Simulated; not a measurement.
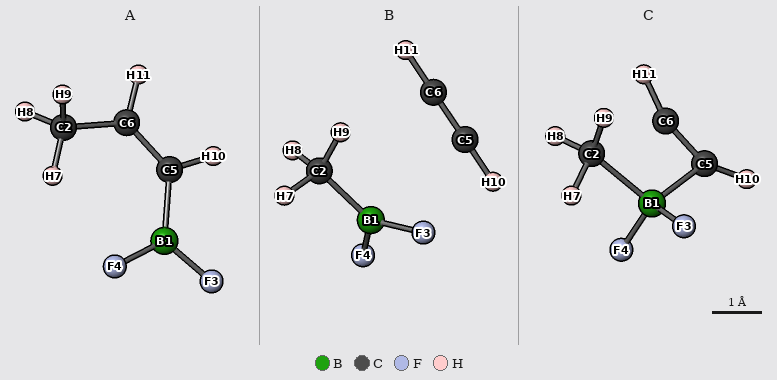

Three geometries of C$_{3}$H$_{5}$BF$_{2}$: a saddle point and the two relaxed ends that it joins, in shuffled order. Style: ball-and-stick. Shown at a tilt. Sticks join atoms that are closer than about 1.2 times the sum of their covalent radii (a little more with hydrogen).

Stationary points at PBE0-D4/def2-TZVP, single-point energies with CCSD(T)/CBS (def2-TZVPP where no basis is named). The energies are electronic, without zero-point or thermal terms, and both ends are the relaxed geometries reached downhill from the saddle, with any fragments still in contact. CCSD(T)/CBS stands for a frozen-core estimate: MP2 correlation extrapolated from def2-TZVPP and def2-QZVPP, CCSD(T) minus MP2 from the smaller set.

> Identify the saddle point and describe the reaction.

Frame C is the saddle point. Counted by bonded pieces, B holds CH₃BF₂ + C₂H₂ and A holds C₃H₅BF₂. From B over the saddle to A, bonds form: B1–C5 (3.15 → 1.68 → 1.54 Å), C2–C6 (3.55 → 2.09 → 1.49 Å). A bond breaks: B1–C2 (1.55 → 1.73 → 3.19 Å). The saddle has one imaginary mode, 585i cm⁻¹. The end B keeps a soft imaginary mode of 27i cm⁻¹, so it isn't quite a minimum. With CCSD(T)/CBS the barrier is 43.0 kcal/mol from B and 79.6 kcal/mol from A, and A lies 36.6 kcal/mol below B.

Timing: 3 of the runs behind this (PBE0-D4/def2-TZVP vibrational analysis; inputs of 11 atoms) needed 98 s to 1.8 min of wall time each, on 8 threads of Intel Xeon Platinum 8259CL. Launch command: `dft run in.yaml --threads 8 --pin off --events-out ev --progress --plain --max-ram 19148MiB`. The hosts were shared with other jobs. The program was a development build.
